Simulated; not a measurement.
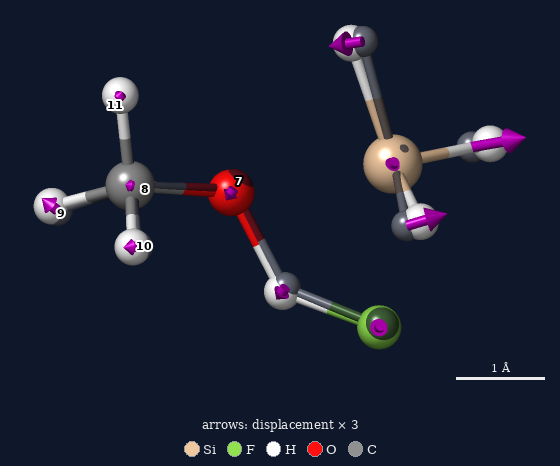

A constrained relaxation of CH7FOSi. The starting structure is drawn faded, the final one solid; purple arrows show the displacements, 3 times their true length. The two geometries are superimposed by the best rigid fit.

A ball-and-stick model, seen at a tilt.

The reaction that was planned forms Si1–O7, F2–H6 and breaks Si1–F2, H6–O7 (atoms numbered from 1 in input order).

Computed with RKS PBE0-D4/def2-SVP. Settings: held fixed: the distance between atoms 1 (Si) and 7 (O), the distance between atoms 2 (F) and 6 (H), the distance between atoms 1 (Si) and 2 (F), the distance between atoms 6 (H) and 7 (O), counting from 1; force threshold 0.08 eV/Å; at most 120 steps.

What happened in the run?

The atom that moves furthest after the best rigid fit is an H atom (0.25 Å). Largest moves by element: H 0.25 Å, F 0.07 Å, O 0.05 Å, Si 0.05 Å, C 0.03 Å. Among the contacts that change: H–Si 1.454 → 1.490 Å, H–Si 1.478 → 1.509 Å, C–O 1.392 → 1.407 Å, C–H 1.094 → 1.106 Å. Bond angles that change, for instance: H–Si–H 132.5° → 118.6°, H–O–C 116.5° → 118.7°. The optimiser took 4 steps.

Timing: the PBE0-D4/def2-SVP run behind this (11 atoms in its input) took 6.5 s of wall time on 4 threads (processor not recorded). The program was a development build.
